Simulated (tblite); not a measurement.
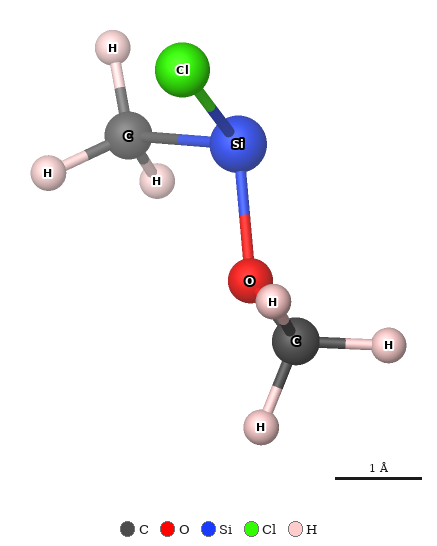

Figure 1. The input geometry (ball-and-stick view, seen at a tilt). Bond lengths as drawn: Cl–Si 2.06 Å, C–H 1.08 to 1.09 Å, C–O 1.39 Å, C–Si 1.90 Å and O–Si 1.63 Å.

**Run report: C2H6ClOSi, frequency calculation**

C2H6ClOSi, multiplicity 2, SMILES CO[Si](C)Cl, computed with GFN2-xTB harmonic vibrations, gas phase (tblite 0.8.0).

**Input file**
```
{"job": {"kind": "ir", "xc": "GFN2-xTB", "basis": "xTB"}, "charge": 0, "multiplicity": 2}
C      2.239628     0.171318     0.455212
O      1.030567    -0.466784     0.181303
Si    -0.506834     0.071010     0.259210
C     -1.525878    -1.528707     0.265839
Cl    -0.722059     1.144172     2.001043
H      2.157358     0.811233     1.337008
H      2.990826    -0.598864     0.634988
H      2.547887     0.780838    -0.398008
H     -1.267822    -2.136810     1.130859
H     -2.586987    -1.308962     0.307535
H     -1.334053    -2.112505    -0.627230
```

The first line tells a small driver script what to run in tblite; the rest is the geometry in Å.

Run on 1 CPU thread, shared host.

Command:
```bash
OMP_NUM_THREADS=1 python <driver script> task.json out
```

**What the program printed**
```
mode    cm-1     km/mol
  1      74.2      4.55
  2      98.5      0.11
  3     104.9      0.24
  4     125.7      5.14
  5     144.1      1.00
  6     239.6     15.38
  7     297.5     16.99
  8     431.7     62.66
  9     707.5     99.79
 10     759.9     56.85
 11     829.7     70.50
 12     856.6     96.13
 13    1129.3      7.98
 14    1135.9    108.86
 15    1148.5    107.63
 16    1351.9      5.69
 17    1413.9      3.44
 18    1464.2      1.79
 19    1475.9      2.93
 20    1476.4      2.31
 21    1480.5      2.31
 22    2952.9     32.93
 23    2963.7     30.80
 24    2991.6     24.51
 25    3002.2     13.75
 26    3063.2     11.56
 27    3065.0     14.53
ZPE 208.060  H(298)-E 231.705  G(298)-E 120.290 kJ/mol  S 373.69 J/(mol K)
```

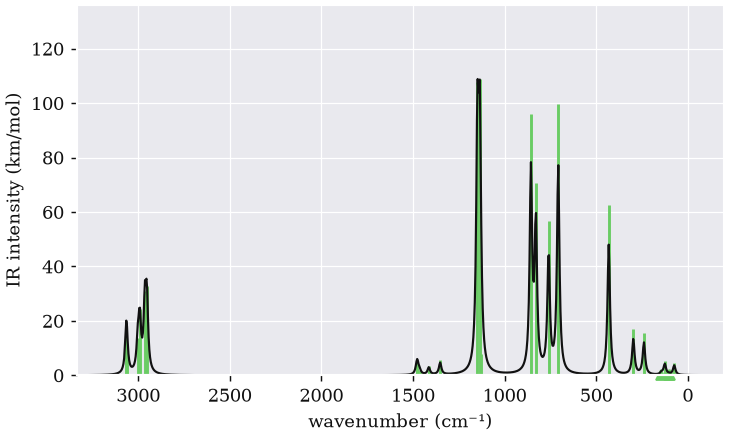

Figure 2. Harmonic infrared spectrum, unscaled: sticks (degenerate modes added up, dark ones marked on the axis) with a Lorentzian envelope of 16 cm⁻¹ full width, scaled to the tallest stick. 27 modes from 74 to 3065 cm⁻¹, none imaginary. The strongest line is at 1136 cm⁻¹ (109 km/mol).

**Results in brief**

| quantity | value |
| --- | --- |
| outcome | converged |
| total energy | −481.7727 eV |
| zero-point energy | 49.7270 kcal/mol |
| peak memory | 0.88 GiB |

The GFN2-xTB harmonic vibrations run behind this (11 atoms in its input) took 0.26 s (wall time) on one thread of Arm Neoverse V2. The machine was shared, so the time is rough.
